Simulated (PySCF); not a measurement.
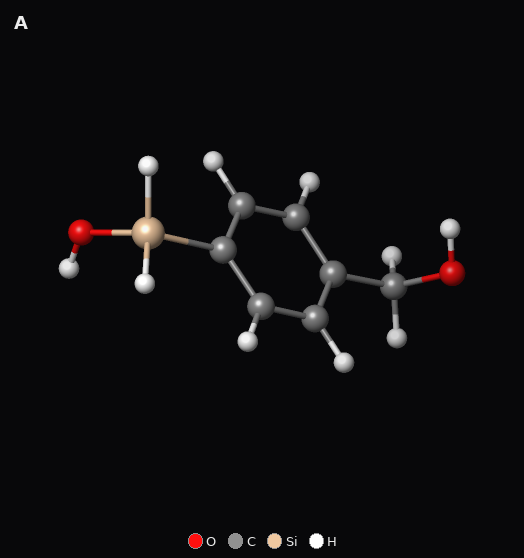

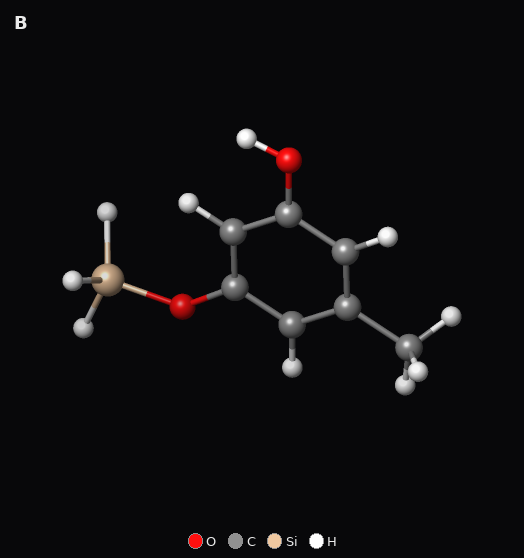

2 stationary structures of one formula. Geometries: GFN2-xTB. Electronic energies: PBE0/pcSseg-1 (PySCF 2.14.0), without zero-point energy. No frequency run is at hand to confirm each as a minimum. Each is one conformer, not always the lowest.

### Which structure is the most stable?

A is lowest; B lies 21.6 kJ/mol above it. A is `OCc1ccc([SiH2]O)cc1`, B is `Cc1cc(O)cc(O[SiH3])c1`.

The geometry is semi-empirical. Around Si such bond lengths and angles can be off by a tenth of an ångström or more and by several degrees, and values that hang on the shape move with them.

Time and hardware: of two timed runs behind this (PBE0/pcSseg-1 NMR shielding; inputs of 20 atoms), the shorter took 50 s of wall time and the longer 62 s, on one thread of Arm Neoverse V1. The hosts were shared with other jobs.
